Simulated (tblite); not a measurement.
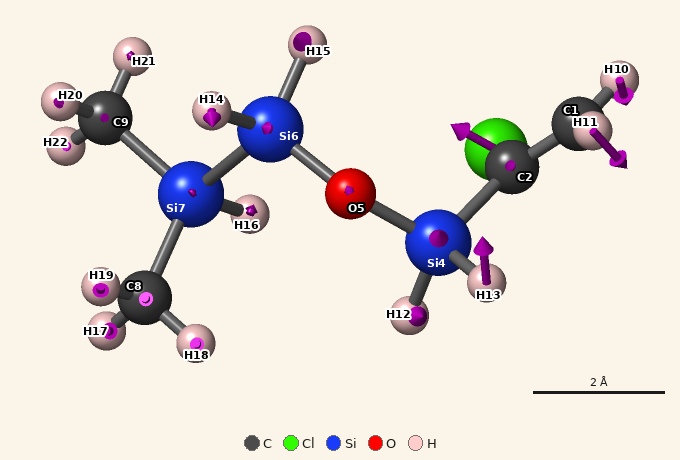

This is a relaxation of C$_{4}$H$_{13}$ClOSi$_{3}$. The starting structure is drawn; purple arrows show the displacements, at their true length. The two geometries are superimposed by the best rigid fit.

The picture is a ball-and-stick view, seen at a tilt.

Theory: GFN2-xTB geometry optimisation, gas phase (tblite 0.8.0). 

**Describe the change and its energy.**

An H atom moves most after the best rigid fit: 0.97 Å. Largest moves by element: H 0.97 Å, Cl 0.92 Å, C 0.52 Å, Si 0.40 Å, O 0.14 Å. Near-neighbour distances that change, for instance: C–Si 1.843 → 1.907 Å, O–Si 1.658 → 1.605 Å, H–Si 1.500 → 1.458 Å, C–C 1.356 → 1.322 Å. Among the angles between lasting bonds that change: Si–O–Si 138.5° → 155.4°, O–Si–H 108.4° → 100.4°, H–Si–H 107.0° → 115.0°. Among other motions, groups turn about C–Si by about 45°. After 171 geometry steps the energy has fallen by 39.8 kJ/mol. Cost: 6.9 s on 1 thread of Intel(R) Xeon(R) Processor @ 2.70GHz (shared host).
